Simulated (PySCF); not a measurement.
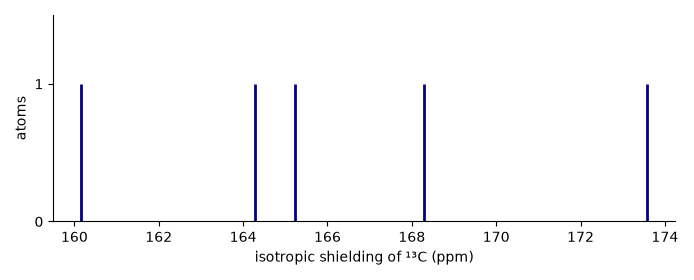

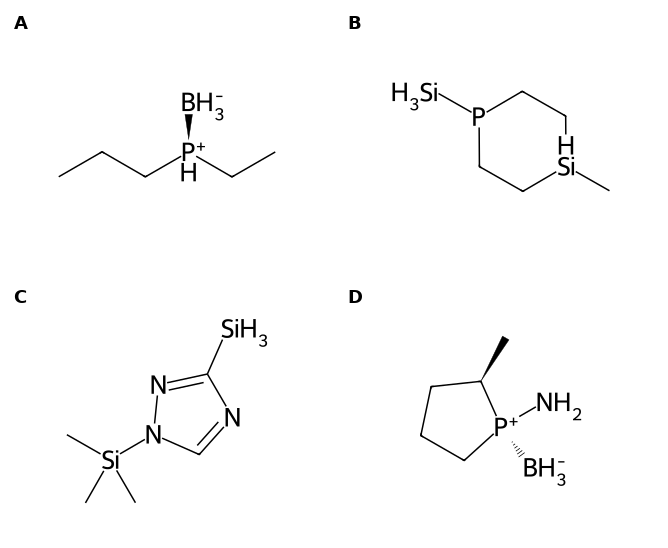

The sticks are computed shieldings of one of the molecules, for one fixed geometry (GFN2-xTB) with near-equal lines merged to their mean. Low shielding means a high chemical shift. Method: GIAO PBE0/pcSseg-1 NMR shielding, non-relativistic, gas phase (PySCF 2.14.0).

**Which molecule gives this pattern?**

A, `[BH3-][P@@H+](CC)CCC`. Its 5 C atoms give lines at 160.2, 164.3, 165.2, 168.3, 173.6 ppm.

The geometry is semi-empirical. Around B, P, Si such bond lengths and angles can be off by a tenth of an ångström or more and by several degrees, and values that hang on the shape move with them.

Cost: 4 timed runs behind this (PBE0/pcSseg-1 NMR shielding; inputs of 23 atoms) needed 87 s to 2.9 min of wall time each, on one thread (processor not recorded).
